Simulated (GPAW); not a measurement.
# Where the electrons go in TiSb

TiSb (space group P6₃/mmc, No. 194), a = 4.056 Å and c = 6.222 Å. The map shows the electron density less that of free, spherical, neutral atoms set at the same places, in a plane through a Sb atom and its nearest Ti neighbour. It comes from a PBE density from GPAW (a 450 eV cutoff and 7 × 7 × 4 k-points). The geometry is the one relaxed with PBE. Green marks more electrons than in the free atoms, pink fewer; grey discs hide the 0.65 Å about each nucleus in or near the plane.

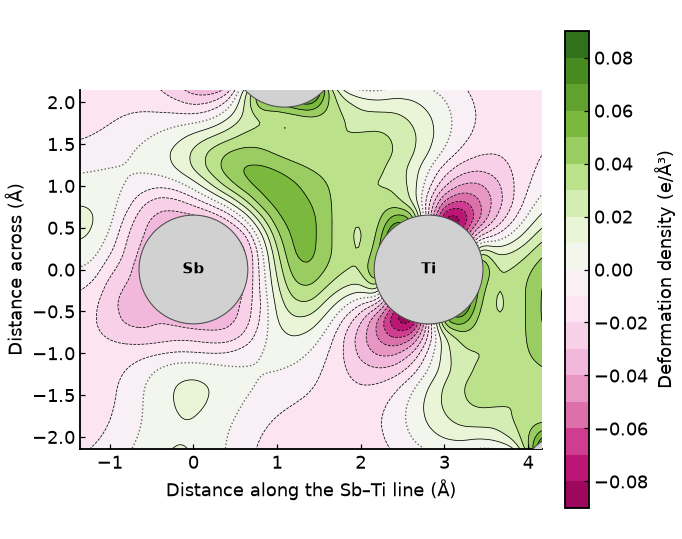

Sb and Ti are 2.81 Å apart. Halfway between them the deformation density is 0.050 e/Å³. Counted over the region closer to an atom than to any other, the charges are Sb −0.02 e and Ti +0.02 e (positive where electrons were lost). The structure is taken as given: this run doesn't tell whether it is the form that the compound takes at room conditions.

Values given without a source come from calculations.

Run time: 25 s on 4 MPI ranks of Arm Neoverse N1, shared host (GPAW, SCF and density, PBE, TiSb, 4 atoms, k-mesh 7×7×4, cutoff 450 eV).
